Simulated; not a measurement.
**Run report: CH$_{8}$FNOSi$_{2}$, molecular dynamics (part 1 of 5)**

The run: molecular dynamics of CH$_{8}$FNOSi$_{2}$. Method and program: RKS PBE/STO-3G.

One setting was made poor on purpose. It belongs to a series of runs on one base structure; here: dynamics from the start.

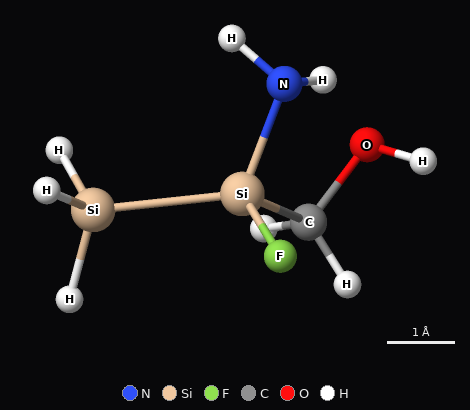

The input geometry (ball-and-stick view, seen at a tilt).

### Input file
```yaml
crystal:
  periodic: [false, false, false]
  atoms:
    - { symbol: "N", position_ang: [0.676583, -0.678087, 1.603057] }
    - { symbol: Si, position_ang: [0.609111, -0.263999, -0.148811] }
    - { symbol: F, position_ang: [2.166588, -0.181053, -0.705896] }
    - { symbol: Si, position_ang: [-0.663456, -1.595901, -1.497066] }
    - { symbol: C, position_ang: [-0.06747, 1.551088, 0.039194] }
    - { symbol: O, position_ang: [-0.184654, 1.843787, 1.508372] }
    - { symbol: H, position_ang: [-0.061663, -1.420649, 1.797182] }
    - { symbol: H, position_ang: [0.211808, 0.237502, 1.979265] }
    - { symbol: H, position_ang: [-2.004029, -1.741881, -0.947014] }
    - { symbol: H, position_ang: [-0.799823, -1.032177, -2.833128] }
    - { symbol: H, position_ang: [-0.097905, -2.930221, -1.636078] }
    - { symbol: H, position_ang: [0.545405, 2.325195, -0.476484] }
    - { symbol: H, position_ang: [-1.102461, 1.634098, -0.362022] }
    - { symbol: H, position_ang: [0.758867, 2.223098, 1.70843] }
basis:
  gaussian: { orbitals: STO-3G }
hamiltonian:
  xc: pbe
md:
  timestep: 0.5
  n_steps: 219
  ensemble: nvt_langevin
  temperature: 300.0
  initial_velocities: maxwell_boltzmann
  seed: 550125
  friction: 1.0
scf:
  lower_state_search: "off"
```

Run as:
```bash
dft run input.yaml --threads 1 --pin off --max-ram 2048MiB --backend cpu --events-out ev --progress --plain --runs-dir out
```

### The program's output
```
Engine: dft, aarch64-unknown-linux-gnu
Functional definition: PBE
  parameter kappa = 0.804
  parameter beta = 0.06672455060314922
  exchange = pbe_x(kappa = kappa, mu = beta*pi^2/3)
  correlation = pbe_c(beta = beta)
these checks for a lower state are left out or cut short: stability, starts, cluster_reference, orbital_swaps, neighbouring_geometries, increment
649 factors; integrals over basis functions are off by at most 1.1e-5 eV
mean field evaluation 1: about -22873.1218 eV, gradient 3.4e1 eV
mean field evaluation 2: about -22860.5609 eV, gradient 7.4e1 eV
mean field evaluation 4: about -22876.9463 eV, gradient 3.9e0 eV
mean field evaluation 8: about -22876.8902 eV, gradient 5.7e-2 eV
mean field evaluation 16: about -22876.8902 eV, gradient 4.0e-6 eV
mean field -22876.89020289 eV, -840.7102084431 hartree, gradient 4.9e-6 eV, S^2 0.000000; 0 other end points of the search recorded, 0 dependent functions left out
the calculation of the forces begins
reference -22876.89022832 eV, -840.7102093775 hartree; 33, 33 occupied and 13, 13 virtual orbitals, 649 factors
md step     0: t =     0.00 fs  T =   278.6 K  F+E_penalty+E_count = -22876.89020289 eV  E_kin = 0.504114 eV  (15 SCF iters)
these checks for a lower state are left out or cut short: stability, starts, cluster_reference, orbital_swaps, neighbouring_geometries, increment
649 factors; integrals over basis functions are off by at most 1.0e-5 eV
mean field -22876.87715939 eV, -840.7097291033 hartree, gradient 3.5e-6 eV, S^2 0.000000; 0 other end points of the search recorded, 0 dependent functions left out
the calculation of the forces begins
reference -22876.87718479 eV, -840.7097300368 hartree; 33, 33 occupied and 13, 13 virtual orbitals, 649 factors
md step     1: t =     0.50 fs  T =   266.0 K  F+E_penalty+E_count = -22876.87715939 eV  E_kin = 0.481352 eV  (19 SCF iters)
[... from here on the SCF iterations and repeated set-up lines of each step are left out, up to the last step ...]
md step     2: t =     1.00 fs  T =   339.3 K  F+E_penalty+E_count = -22876.82736775 eV  E_kin = 0.614003 eV  (19 SCF iters)
md step     3: t =     1.50 fs  T =   364.2 K  F+E_penalty+E_count = -22876.73070204 eV  E_kin = 0.659120 eV  (19 SCF iters)
md step     4: t =     2.00 fs  T =   289.0 K  F+E_penalty+E_count = -22876.62999512 eV  E_kin = 0.522961 eV  (19 SCF iters)
md step     5: t =     2.50 fs  T =   228.6 K  F+E_penalty+E_count = -22876.59304618 eV  E_kin = 0.413658 eV  (19 SCF iters)
md step     6: t =     3.00 fs  T =   225.9 K  F+E_penalty+E_count = -22876.63269046 eV  E_kin = 0.408812 eV  (19 SCF iters)
md step     7: t =     3.50 fs  T =   230.9 K  F+E_penalty+E_count = -22876.68904350 eV  E_kin = 0.417925 eV  (19 SCF iters)
md step     8: t =     4.00 fs  T =   266.6 K  F+E_penalty+E_count = -22876.72471845 eV  E_kin = 0.482434 eV  (19 SCF iters)
md step     9: t =     4.50 fs  T =   228.7 K  F+E_penalty+E_count = -22876.76067718 eV  E_kin = 0.413890 eV  (19 SCF iters)
md step    10: t =     5.00 fs  T =   190.3 K  F+E_penalty+E_count = -22876.78985542 eV  E_kin = 0.344342 eV  (19 SCF iters)
md step    11: t =     5.50 fs  T =   272.9 K  F+E_penalty+E_count = -22876.81309736 eV  E_kin = 0.493905 eV  (20 SCF iters)
md step    12: t =     6.00 fs  T =   217.6 K  F+E_penalty+E_count = -22876.81953607 eV  E_kin = 0.393823 eV  (19 SCF iters)
md step    13: t =     6.50 fs  T =   238.8 K  F+E_penalty+E_count = -22876.81040179 eV  E_kin = 0.432177 eV  (19 SCF iters)
md step    14: t =     7.00 fs  T =   299.2 K  F+E_penalty+E_count = -22876.80550580 eV  E_kin = 0.541531 eV  (19 SCF iters)
md step    15: t =     7.50 fs  T =   324.7 K  F+E_penalty+E_count = -22876.79971938 eV  E_kin = 0.587522 eV  (19 SCF iters)
md step    16: t =     8.00 fs  T =   275.4 K  F+E_penalty+E_count = -22876.78017051 eV  E_kin = 0.498454 eV  (19 SCF iters)
md step    17: t =     8.50 fs  T =   377.7 K  F+E_penalty+E_count = -22876.74036089 eV  E_kin = 0.683473 eV  (19 SCF iters)
md step    18: t =     9.00 fs  T =   256.6 K  F+E_penalty+E_count = -22876.70165135 eV  E_kin = 0.464338 eV  (19 SCF iters)
md step    19: t =     9.50 fs  T =   257.4 K  F+E_penalty+E_count = -22876.69912666 eV  E_kin = 0.465796 eV  (19 SCF iters)
md step    20: t =    10.00 fs  T =   217.2 K  F+E_penalty+E_count = -22876.71753388 eV  E_kin = 0.392985 eV  (19 SCF iters)
md step    21: t =    10.50 fs  T =   280.4 K  F+E_penalty+E_count = -22876.75120957 eV  E_kin = 0.507499 eV  (19 SCF iters)
md step    22: t =    11.00 fs  T =   253.6 K  F+E_penalty+E_count = -22876.77746011 eV  E_kin = 0.458859 eV  (19 SCF iters)
md step    23: t =    11.50 fs  T =   239.2 K  F+E_penalty+E_count = -22876.78150802 eV  E_kin = 0.432859 eV  (19 SCF iters)
md step    24: t =    12.00 fs  T =   384.9 K  F+E_penalty+E_count = -22876.77421234 eV  E_kin = 0.696613 eV  (19 SCF iters)
md step    25: t =    12.50 fs  T =   315.7 K  F+E_penalty+E_count = -22876.74877776 eV  E_kin = 0.571252 eV  (19 SCF iters)
md step    26: t =    13.00 fs  T =   283.3 K  F+E_penalty+E_count = -22876.73364549 eV  E_kin = 0.512652 eV  (19 SCF iters)
md step    27: t =    13.50 fs  T =   430.1 K  F+E_penalty+E_count = -22876.74389082 eV  E_kin = 0.778276 eV  (19 SCF iters)
md step    28: t =    14.00 fs  T =   454.0 K  F+E_penalty+E_count = -22876.73457903 eV  E_kin = 0.821578 eV  (19 SCF iters)
md step    29: t =    14.50 fs  T =   265.4 K  F+E_penalty+E_count = -22876.70429001 eV  E_kin = 0.480322 eV  (19 SCF iters)
md step    30: t =    15.00 fs  T =   229.3 K  F+E_penalty+E_count = -22876.68241169 eV  E_kin = 0.414997 eV  (19 SCF iters)
md step    31: t =    15.50 fs  T =   254.9 K  F+E_penalty+E_count = -22876.66195788 eV  E_kin = 0.461247 eV  (19 SCF iters)
md step    32: t =    16.00 fs  T =   251.2 K  F+E_penalty+E_count = -22876.65390710 eV  E_kin = 0.454657 eV  (20 SCF iters)
md step    33: t =    16.50 fs  T =   273.9 K  F+E_penalty+E_count = -22876.67456535 eV  E_kin = 0.495607 eV  (20 SCF iters)
md step    34: t =    17.00 fs  T =   281.4 K  F+E_penalty+E_count = -22876.69481470 eV  E_kin = 0.509287 eV  (19 SCF iters)
md step    35: t =    17.50 fs  T =   395.6 K  F+E_penalty+E_count = -22876.69039441 eV  E_kin = 0.715851 eV  (18 SCF iters)
md step    36: t =    18.00 fs  T =   315.5 K  F+E_penalty+E_count = -22876.67645726 eV  E_kin = 0.570975 eV  (19 SCF iters)
md step    37: t =    18.50 fs  T =   199.2 K  F+E_penalty+E_count = -22876.66729804 eV  E_kin = 0.360393 eV  (19 SCF iters)
md step    38: t =    19.00 fs  T =   166.3 K  F+E_penalty+E_count = -22876.66053942 eV  E_kin = 0.300878 eV  (19 SCF iters)
md step    39: t =    19.50 fs  T =   282.4 K  F+E_penalty+E_count = -22876.64381753 eV  E_kin = 0.511100 eV  (19 SCF iters)
md step    40: t =    20.00 fs  T =   219.4 K  F+E_penalty+E_count = -22876.62373482 eV  E_kin = 0.397034 eV  (19 SCF iters)
md step    41: t =    20.50 fs  T =   232.2 K  F+E_penalty+E_count = -22876.62177906 eV  E_kin = 0.420118 eV  (19 SCF iters)
md step    42: t =    21.00 fs  T =   268.6 K  F+E_penalty+E_count = -22876.60979916 eV  E_kin = 0.486082 eV  (19 SCF iters)
md step    43: t =    21.50 fs  T =   253.7 K  F+E_penalty+E_count = -22876.59724740 eV  E_kin = 0.459186 eV  (19 SCF iters)
md step    44: t =    22.00 fs  T =   216.9 K  F+E_penalty+E_count = -22876.60788127 eV  E_kin = 0.392567 eV  (19 SCF iters)
md step    45: t =    22.50 fs  T =   246.9 K  F+E_penalty+E_count = -22876.62127324 eV  E_kin = 0.446772 eV  (19 SCF iters)
md step    46: t =    23.00 fs  T =   305.5 K  F+E_penalty+E_count = -22876.63358047 eV  E_kin = 0.552891 eV  (19 SCF iters)
md step    47: t =    23.50 fs  T =   339.4 K  F+E_penalty+E_count = -22876.64719050 eV  E_kin = 0.614126 eV  (19 SCF iters)
md step    48: t =    24.00 fs  T =   366.8 K  F+E_penalty+E_count = -22876.66038929 eV  E_kin = 0.663707 eV  (19 SCF iters)
md step    49: t =    24.50 fs  T =   432.9 K  F+E_penalty+E_count = -22876.66466057 eV  E_kin = 0.783353 eV  (19 SCF iters)
md step    50: t =    25.00 fs  T =   277.5 K  F+E_penalty+E_count = -22876.64939236 eV  E_kin = 0.502239 eV  (19 SCF iters)
md step    51: t =    25.50 fs  T =   292.6 K  F+E_penalty+E_count = -22876.61165383 eV  E_kin = 0.529552 eV  (19 SCF iters)
md step    52: t =    26.00 fs  T =   185.3 K  F+E_penalty+E_count = -22876.58665801 eV  E_kin = 0.335366 eV  (19 SCF iters)
md step    53: t =    26.50 fs  T =   292.2 K  F+E_penalty+E_count = -22876.59127580 eV  E_kin = 0.528798 eV  (19 SCF iters)
md step    54: t =    27.00 fs  T =   324.3 K  F+E_penalty+E_count = -22876.59606798 eV  E_kin = 0.586892 eV  (19 SCF iters)
md step    55: t =    27.50 fs  T =   434.6 K  F+E_penalty+E_count = -22876.57849267 eV  E_kin = 0.786430 eV  (19 SCF iters)
md step    56: t =    28.00 fs  T =   226.1 K  F+E_penalty+E_count = -22876.53624573 eV  E_kin = 0.409121 eV  (19 SCF iters)
md step    57: t =    28.50 fs  T =   183.5 K  F+E_penalty+E_count = -22876.51204392 eV  E_kin = 0.332132 eV  (19 SCF iters)
md step    58: t =    29.00 fs  T =   350.4 K  F+E_penalty+E_count = -22876.48582995 eV  E_kin = 0.634098 eV  (19 SCF iters)
md step    59: t =    29.50 fs  T =   306.6 K  F+E_penalty+E_count = -22876.45343058 eV  E_kin = 0.554819 eV  (19 SCF iters)
md step    60: t =    30.00 fs  T =   293.7 K  F+E_penalty+E_count = -22876.46704398 eV  E_kin = 0.531538 eV  (19 SCF iters)
md step    61: t =    30.50 fs  T =   237.8 K  F+E_penalty+E_count = -22876.48992005 eV  E_kin = 0.430294 eV  (19 SCF iters)
md step    62: t =    31.00 fs  T =   272.0 K  F+E_penalty+E_count = -22876.51534088 eV  E_kin = 0.492205 eV  (19 SCF iters)
md step    63: t =    31.50 fs  T =   271.7 K  F+E_penalty+E_count = -22876.55585194 eV  E_kin = 0.491728 eV  (19 SCF iters)
md step    64: t =    32.00 fs  T =   252.5 K  F+E_penalty+E_count = -22876.57228337 eV  E_kin = 0.457018 eV  (19 SCF iters)
md step    65: t =    32.50 fs  T =   343.1 K  F+E_penalty+E_count = -22876.55286608 eV  E_kin = 0.620802 eV  (19 SCF iters)
md step    66: t =    33.00 fs  T =   314.6 K  F+E_penalty+E_count = -22876.53074568 eV  E_kin = 0.569332 eV  (19 SCF iters)
md step    67: t =    33.50 fs  T =   277.1 K  F+E_penalty+E_count = -22876.53323422 eV  E_kin = 0.501522 eV  (19 SCF iters)
md step    68: t =    34.00 fs  T =   363.2 K  F+E_penalty+E_count = -22876.56433204 eV  E_kin = 0.657306 eV  (19 SCF iters)
md step    69: t =    34.50 fs  T =   219.0 K  F+E_penalty+E_count = -22876.58461241 eV  E_kin = 0.396253 eV  (19 SCF iters)
md step    70: t =    35.00 fs  T =   314.4 K  F+E_penalty+E_count = -22876.56877759 eV  E_kin = 0.568969 eV  (19 SCF iters)
md step    71: t =    35.50 fs  T =   200.1 K  F+E_penalty+E_count = -22876.52433435 eV  E_kin = 0.362182 eV  (19 SCF iters)
md step    72: t =    36.00 fs  T =   269.9 K  F+E_penalty+E_count = -22876.48695226 eV  E_kin = 0.488336 eV  (19 SCF iters)
md step    73: t =    36.50 fs  T =   331.3 K  F+E_penalty+E_count = -22876.46722629 eV  E_kin = 0.599507 eV  (19 SCF iters)
md step    74: t =    37.00 fs  T =   313.0 K  F+E_penalty+E_count = -22876.47422066 eV  E_kin = 0.566391 eV  (19 SCF iters)
md step    75: t =    37.50 fs  T =   315.5 K  F+E_penalty+E_count = -22876.52026762 eV  E_kin = 0.570902 eV  (19 SCF iters)
md step    76: t =    38.00 fs  T =   233.7 K  F+E_penalty+E_count = -22876.57403605 eV  E_kin = 0.422882 eV  (19 SCF iters)
md step    77: t =    38.50 fs  T =   253.6 K  F+E_penalty+E_count = -22876.61560830 eV  E_kin = 0.458904 eV  (19 SCF iters)
md step    78: t =    39.00 fs  T =   296.8 K  F+E_penalty+E_count = -22876.63635497 eV  E_kin = 0.537119 eV  (19 SCF iters)
md step    79: t =    39.50 fs  T =   184.0 K  F+E_penalty+E_count = -22876.64675537 eV  E_kin = 0.332966 eV  (19 SCF iters)
md step    80: t =    40.00 fs  T =   239.1 K  F+E_penalty+E_count = -22876.66390152 eV  E_kin = 0.432639 eV  (19 SCF iters)
md step    81: t =    40.50 fs  T =   268.4 K  F+E_penalty+E_count = -22876.67570586 eV  E_kin = 0.485723 eV  (19 SCF iters)
md step    82: t =    41.00 fs  T =   293.6 K  F+E_penalty+E_count = -22876.67958377 eV  E_kin = 0.531256 eV  (19 SCF iters)
md step    83: t =    41.50 fs  T =   237.4 K  F+E_penalty+E_count = -22876.66428833 eV  E_kin = 0.429688 eV  (19 SCF iters)
md step    84: t =    42.00 fs  T =   258.3 K  F+E_penalty+E_count = -22876.62995248 eV  E_kin = 0.467512 eV  (19 SCF iters)
md step    85: t =    42.50 fs  T =   387.4 K  F+E_penalty+E_count = -22876.58238522 eV  E_kin = 0.701002 eV  (19 SCF iters)
md step    86: t =    43.00 fs  T =   324.9 K  F+E_penalty+E_count = -22876.53485623 eV  E_kin = 0.587942 eV  (19 SCF iters)
md step    87: t =    43.50 fs  T =   352.0 K  F+E_penalty+E_count = -22876.50854485 eV  E_kin = 0.636930 eV  (19 SCF iters)
md step    88: t =    44.00 fs  T =   229.5 K  F+E_penalty+E_count = -22876.51139677 eV  E_kin = 0.415296 eV  (19 SCF iters)
md step    89: t =    44.50 fs  T =   254.8 K  F+E_penalty+E_count = -22876.53703589 eV  E_kin = 0.461114 eV  (19 SCF iters)
md step    90: t =    45.00 fs  T =   343.2 K  F+E_penalty+E_count = -22876.53817093 eV  E_kin = 0.621016 eV  (19 SCF iters)
md step    91: t =    45.50 fs  T =   298.5 K  F+E_penalty+E_count = -22876.51507172 eV  E_kin = 0.540104 eV  (19 SCF iters)
md step    92: t =    46.00 fs  T =   328.5 K  F+E_penalty+E_count = -22876.50117309 eV  E_kin = 0.594417 eV  (19 SCF iters)
md step    93: t =    46.50 fs  T =   244.2 K  F+E_penalty+E_count = -22876.49269402 eV  E_kin = 0.441897 eV  (20 SCF iters)
md step    94: t =    47.00 fs  T =   302.6 K  F+E_penalty+E_count = -22876.48730626 eV  E_kin = 0.547599 eV  (20 SCF iters)
md step    95: t =    47.50 fs  T =   278.1 K  F+E_penalty+E_count = -22876.47992335 eV  E_kin = 0.503347 eV  (19 SCF iters)
md step    96: t =    48.00 fs  T =   321.6 K  F+E_penalty+E_count = -22876.47272916 eV  E_kin = 0.582034 eV  (19 SCF iters)
md step    97: t =    48.50 fs  T =   252.3 K  F+E_penalty+E_count = -22876.45836793 eV  E_kin = 0.456554 eV  (19 SCF iters)
md step    98: t =    49.00 fs  T =   264.7 K  F+E_penalty+E_count = -22876.48071961 eV  E_kin = 0.479039 eV  (19 SCF iters)
md step    99: t =    49.50 fs  T =   257.7 K  F+E_penalty+E_count = -22876.51740700 eV  E_kin = 0.466263 eV  (19 SCF iters)
md step   100: t =    50.00 fs  T =   281.6 K  F+E_penalty+E_count = -22876.53525771 eV  E_kin = 0.509643 eV  (19 SCF iters)
md step   101: t =    50.50 fs  T =   306.0 K  F+E_penalty+E_count = -22876.53632596 eV  E_kin = 0.553777 eV  (19 SCF iters)
md step   102: t =    51.00 fs  T =   340.1 K  F+E_penalty+E_count = -22876.54348603 eV  E_kin = 0.615531 eV  (19 SCF iters)
md step   103: t =    51.50 fs  T =   307.0 K  F+E_penalty+E_count = -22876.55337691 eV  E_kin = 0.555589 eV  (19 SCF iters)
md step   104: t =    52.00 fs  T =   379.0 K  F+E_penalty+E_count = -22876.55538913 eV  E_kin = 0.685862 eV  (19 SCF iters)
md step   105: t =    52.50 fs  T =   420.7 K  F+E_penalty+E_count = -22876.55345075 eV  E_kin = 0.761279 eV  (19 SCF iters)
md step   106: t =    53.00 fs  T =   271.5 K  F+E_penalty+E_count = -22876.52825687 eV  E_kin = 0.491250 eV  (19 SCF iters)
md step   107: t =    53.50 fs  T =   330.1 K  F+E_penalty+E_count = -22876.51044897 eV  E_kin = 0.597440 eV  (19 SCF iters)
md step   108: t =    54.00 fs  T =   259.5 K  F+E_penalty+E_count = -22876.50510976 eV  E_kin = 0.469675 eV  (19 SCF iters)
md step   109: t =    54.50 fs  T =   270.3 K  F+E_penalty+E_count = -22876.49613435 eV  E_kin = 0.489156 eV  (19 SCF iters)
md step   110: t =    55.00 fs  T =   297.9 K  F+E_penalty+E_count = -22876.49342954 eV  E_kin = 0.539064 eV  (19 SCF iters)
md step   111: t =    55.50 fs  T =   305.9 K  F+E_penalty+E_count = -22876.51162136 eV  E_kin = 0.553573 eV  (19 SCF iters)
md step   112: t =    56.00 fs  T =   358.3 K  F+E_penalty+E_count = -22876.53121485 eV  E_kin = 0.648349 eV  (19 SCF iters)
md step   113: t =    56.50 fs  T =   391.8 K  F+E_penalty+E_count = -22876.53265520 eV  E_kin = 0.709080 eV  (19 SCF iters)
md step   114: t =    57.00 fs  T =   252.9 K  F+E_penalty+E_count = -22876.50163699 eV  E_kin = 0.457625 eV  (19 SCF iters)
md step   115: t =    57.50 fs  T =   267.2 K  F+E_penalty+E_count = -22876.47169411 eV  E_kin = 0.483613 eV  (19 SCF iters)
md step   116: t =    58.00 fs  T =   301.5 K  F+E_penalty+E_count = -22876.45081517 eV  E_kin = 0.545665 eV  (19 SCF iters)
md step   117: t =    58.50 fs  T =   249.0 K  F+E_penalty+E_count = -22876.44475586 eV  E_kin = 0.450670 eV  (19 SCF iters)
md step   118: t =    59.00 fs  T =   356.2 K  F+E_penalty+E_count = -22876.44624511 eV  E_kin = 0.644642 eV  (18 SCF iters)
md step   119: t =    59.50 fs  T =   432.5 K  F+E_penalty+E_count = -22876.45290501 eV  E_kin = 0.782700 eV  (19 SCF iters)
md step   120: t =    60.00 fs  T =   347.6 K  F+E_penalty+E_count = -22876.49375409 eV  E_kin = 0.629093 eV  (19 SCF iters)
md step   121: t =    60.50 fs  T =   290.7 K  F+E_penalty+E_count = -22876.53662992 eV  E_kin = 0.526053 eV  (19 SCF iters)
md step   122: t =    61.00 fs  T =   222.9 K  F+E_penalty+E_count = -22876.55833057 eV  E_kin = 0.403427 eV  (19 SCF iters)
md step   123: t =    61.50 fs  T =   363.2 K  F+E_penalty+E_count = -22876.55420954 eV  E_kin = 0.657183 eV  (19 SCF iters)
md step   124: t =    62.00 fs  T =   252.3 K  F+E_penalty+E_count = -22876.53550131 eV  E_kin = 0.456496 eV  (19 SCF iters)
md step   125: t =    62.50 fs  T =   247.7 K  F+E_penalty+E_count = -22876.52556457 eV  E_kin = 0.448268 eV  (19 SCF iters)
md step   126: t =    63.00 fs  T =   333.7 K  F+E_penalty+E_count = -22876.52931798 eV  E_kin = 0.603862 eV  (19 SCF iters)
md step   127: t =    63.50 fs  T =   316.8 K  F+E_penalty+E_count = -22876.54073907 eV  E_kin = 0.573263 eV  (19 SCF iters)
md step   128: t =    64.00 fs  T =   250.5 K  F+E_penalty+E_count = -22876.54734944 eV  E_kin = 0.453306 eV  (19 SCF iters)
md step   129: t =    64.50 fs  T =   166.9 K  F+E_penalty+E_count = -22876.54859083 eV  E_kin = 0.302075 eV  (13 SCF iters)
md step   130: t =    65.00 fs  T =   332.9 K  F+E_penalty+E_count = -22876.55366573 eV  E_kin = 0.602434 eV  (19 SCF iters)
md step   131: t =    65.50 fs  T =   350.3 K  F+E_penalty+E_count = -22876.56043804 eV  E_kin = 0.633965 eV  (19 SCF iters)
```

The PBE/STO-3G dynamics run behind this (14 atoms in its input) took 9.8 min of wall time on one thread of Arm Neoverse V1, with a peak memory of 0.087 GiB. The host was shared, and the program was a development build.
